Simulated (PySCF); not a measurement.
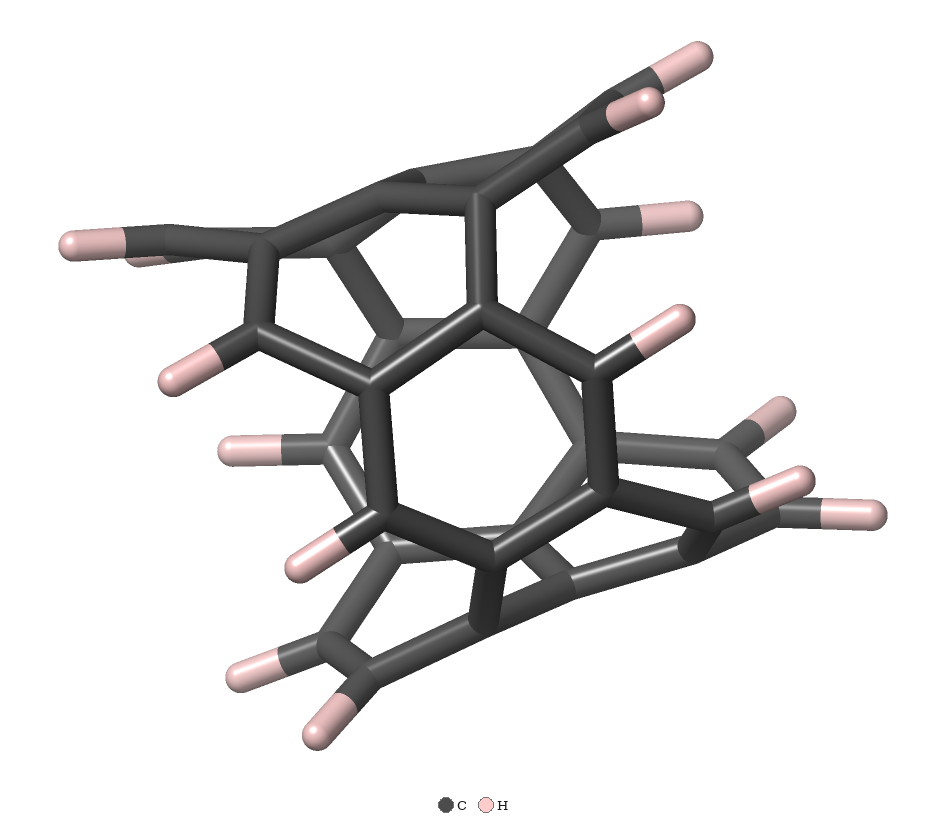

The computed structure is the end point of a GFN2-xTB optimisation. No frequency run is at hand to confirm it as a minimum. Properties computed with B3LYP/6-31G*, gas phase (PySCF 2.14.0). Excitations: vertical, Tamm–Dancoff approximation.

Predict the main results.

The species is C₃₂H₁₄ (`c1cc2c3cc4ccc5c6cc7cc1c1c8ccc(cc3c3ccc(cc6cc78)c5c43)c21`).
- dipole moment: 0.04 D
- HOMO energy (Kohn–Sham orbital): −4.59 eV
- LUMO energy (Kohn–Sham orbital): −1.72 eV
- HOMO–LUMO gap: 2.87 eV
- mean static polarisability: 301.3 bohr³
- lowest vertical singlet excitation: 2.28 eV
- its oscillator strength: 0.000
- brightest of the 6 lowest singlets: 2.82 eV
- its oscillator strength: 0.08

Timing: the PySCF run behind this (46 atoms in its input) took 3.7 min (wall time) on 2 threads of Arm Neoverse V1, with a peak memory of 1.6 GiB. The host was shared, so the time is rough.
